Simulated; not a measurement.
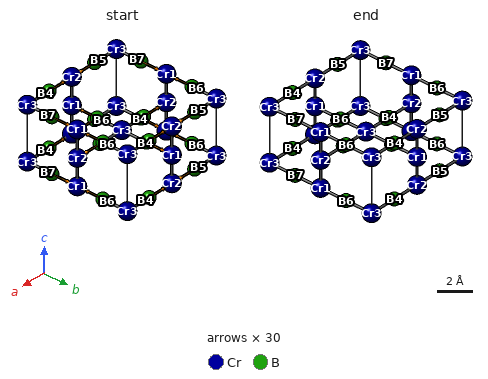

The structure of a crystal of Cr$_{3}$B$_{4}$ (a generated structure, set up in I4/mmm) before (left) and after (right) a relaxation, at one scale. The orange arrows give the displacements (the part carried along by the change of the cell is left out), 30 times their true length.

Style: ball-and-stick. Shown: the conventional cell (2 times the calculation's cell), from a free direction. Lengths and directions refer to the drawn axes.

Theory: DFT PBE, scalar-relativistic, plane waves, PAW.

Input
```yaml
crystal:
  lattice:
    - [-3.9185467624, 3.9185467624, 2.003010561]
    - [3.9185467624, -3.9185467624, 2.003010561]
    - [3.9185467624, 3.9185467624, -2.003010561]
  atoms:
    - { symbol: Cr, position: [0.5, 0.0, 0.5], spin: -0.39 }
    - { symbol: Cr, position: [0.0, 0.5, 0.5], spin: -0.39 }
    - { symbol: Cr, position: [0.0, 0.0, 0.0] }
    - { symbol: B, position: [0.0, 0.7550209811, 0.7550209811] }
    - { symbol: B, position: [0.0, 0.2449790189, 0.2449790189] }
    - { symbol: B, position: [0.7550209811, 0.0, 0.7550209811] }
    - { symbol: B, position: [0.2449790189, 0.0, 0.2449790189] }
basis:
  ecutwfc: 420
kpoints:
  mp_grid: { grid: [10, 10, 10] }
hamiltonian:
  xc: pbe
scf:
  occupations: { method: gaussian, width: 0.1 }
output:
  forces: true
  stress: true
  eigenvalues: true
  populations: true
  write_density: true
  write_potential: true
  elf: true
  volumetric_format: npy
magnetization:
  spin_polarized: true
relax:
  adjacent_minimum: "off"
  f_tol: 0.01
  max_steps: 80
  cell: { stress_tol: 0.05 }
```

Command:
```bash
dft run input.yaml --threads 1 --pin off --max-ram 2560MiB --backend cpu --events-out ev --progress --plain --runs-dir out
```

What changed between the two?

Over 5 accepted moves (7 points after the start) the energy falls by 0.126 eV per cell of the calculation. The largest force component goes from 0.73 to 0.00025 eV/Å. Pressure: 1.51 GPa at the start and 0.00 GPa at the end. The SCF was repeated twice at an unchanged geometry on a basis and grid sized afresh for the cell, which shifted the energy by 2.2 meV per cell of the calculation at most. The largest moves relative to the cell, 0.047 Å, are those of B4, B5, B6 and B7. B5 goes along +a. Cr stays in place. The drawn cell changes as follows: a = b 7.837 → 7.992 Å (+2.0 %), c 4.006 → 3.934 Å (−1.8 %); the volume changes by +2.1 %. Among the contacts that change: Cr3–B4 1.920 → 2.005 Å, Cr1–Cr2 2.003 → 1.967 Å, Cr1–B6 1.999 → 1.991 Å. The space group stays I4/mmm (No. 139).

Time and hardware: a run of the PBE cell relaxation behind this (7 atoms in its input) took 5.4 min on one thread of Intel Xeon 6975P-C (Granite Rapids), with a peak memory of 0.92 GiB. The host was shared, and the program was a development build.
